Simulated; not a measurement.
The calculation's input:

```
crystal:
  periodic: [false, false, false]
  atoms:
    - {symbol: C, position_ang: [-1.708518, -1.877498, -0.154734]}
    - {symbol: N, position_ang: [-0.420400, -1.381064, -0.580540]}
    - {symbol: C, position_ang: [0.417963, -2.432783, -1.109308]}
    - {symbol: N, position_ang: [0.231606, -0.691364, 0.448412]}
    - {symbol: Si, position_ang: [0.351954, 1.030042, 0.337268]}
    - {symbol: C, position_ang: [1.353250, 1.476844, -1.176119]}
    - {symbol: C, position_ang: [-1.330120, 1.844041, 0.196209]}
    - {symbol: C, position_ang: [1.208882, 1.573085, 1.909129]}
    - {symbol: H, position_ang: [-2.211934, -2.368840, -0.990582]}
    - {symbol: H, position_ang: [-2.324925, -1.045245, 0.185969]}
    - {symbol: H, position_ang: [-1.621351, -2.606937, 0.671629]}
    - {symbol: H, position_ang: [-0.081985, -2.913399, -1.953627]}
    - {symbol: H, position_ang: [1.358746, -2.003205, -1.452844]}
    - {symbol: H, position_ang: [0.644156, -3.206863, -0.354132]}
    - {symbol: H, position_ang: [0.339251, -1.216602, 1.311106]}
    - {symbol: H, position_ang: [1.399418, 2.559701, -1.321337]}
    - {symbol: H, position_ang: [2.375391, 1.098484, -1.096736]}
    - {symbol: H, position_ang: [0.898678, 1.038271, -2.068464]}
    - {symbol: H, position_ang: [-1.867224, 1.462919, -0.676703]}
    - {symbol: H, position_ang: [-1.942135, 1.652275, 1.081587]}
    - {symbol: H, position_ang: [-1.236698, 2.927704, 0.079667]}
    - {symbol: H, position_ang: [1.345161, 2.657841, 1.916673]}
    - {symbol: H, position_ang: [2.195956, 1.113098, 2.002251]}
    - {symbol: H, position_ang: [0.624896, 1.309483, 2.795214]}
basis:
  gaussian: {orbitals: def2-TZVPP}
hamiltonian: {xc: pbe0, dispersion: d4}
output: {orbitals: {seedname: orbitals}}
```

Command:

```sh
dft run in.yaml --threads 4 --pin off --events-out ev --progress --plain --max-ram 46080MiB --backend cuda --devices 0, --max-vram 37GiB
```

Geometry: PBE0-D4/def2-TZVP.

All numbers below come from RKS PBE0-D4/def2-TZVPP.

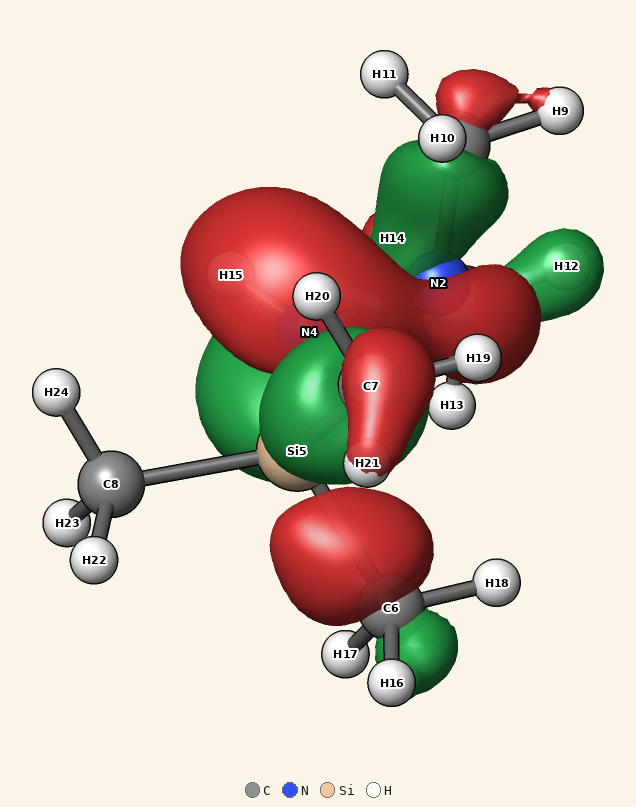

C$_{5}$H$_{16}$N$_{2}$Si. The HOMO−1 at ±0.1 Å⁻³ᐟ² (green and red are the two phases), seen at an oblique angle.

Q: What is the character of this orbital?

A: Its weight (Hirshfeld) is mainly on N4 (about 50 %), N2 (about 10 %), Si5 (about 10 %) and C7 (about 5 %). Its energy is −6.59 eV.

The PBE0-D4/def2-TZVPP single point behind this (24 atoms in its input) took 3.9 s (wall time) on one NVIDIA H100 GPU, with 4 threads of AMD EPYC 7R13. The host and GPU were shared, so the time is rough. The program was a development build.
